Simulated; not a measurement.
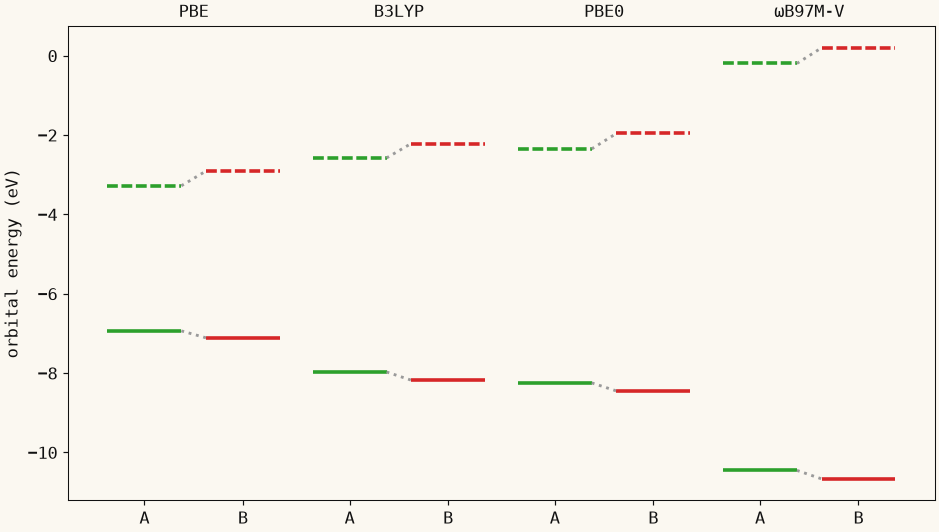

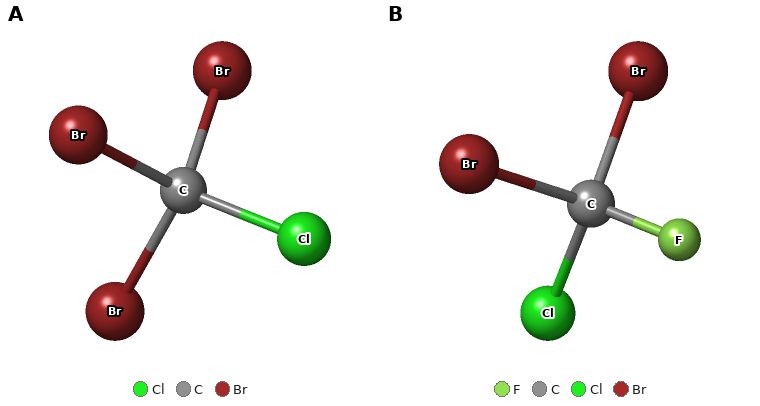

One change: A, CBr₃Cl (SMILES ClC(Br)(Br)Br), becomes B, CBr₂ClF (SMILES FC(Cl)(Br)Br). Br on C is replaced by F. HOMO (solid) and LUMO (dashed) computed in def2-TZVPP at PBE0-D4/def2-TZVP geometries, both minima by their frequencies, gas phase. Empty levels above zero depend strongly on the basis.

### What does the change do to HOMO and LUMO?

PBE: the HOMO falls by 0.17 eV, the LUMO rises by 0.37 eV, and the separation goes from 3.66 to 4.20 eV. B3LYP: the HOMO falls by 0.21 eV, the LUMO rises by 0.36 eV, and the separation goes from 5.39 to 5.96 eV. PBE0: the HOMO falls by 0.20 eV, the LUMO rises by 0.39 eV, and the separation goes from 5.90 to 6.49 eV. ωB97M-V: the HOMO falls by 0.21 eV, the LUMO rises by 0.39 eV, and the separation goes from 10.26 to 10.86 eV.

### Do the functionals agree on the effect?

They agree on the direction for both levels; the HOMO shift lies between −0.21 and −0.17 eV and the LUMO shift between 0.36 and 0.39 eV, while the separations themselves differ by up to 6.7 eV between functionals.
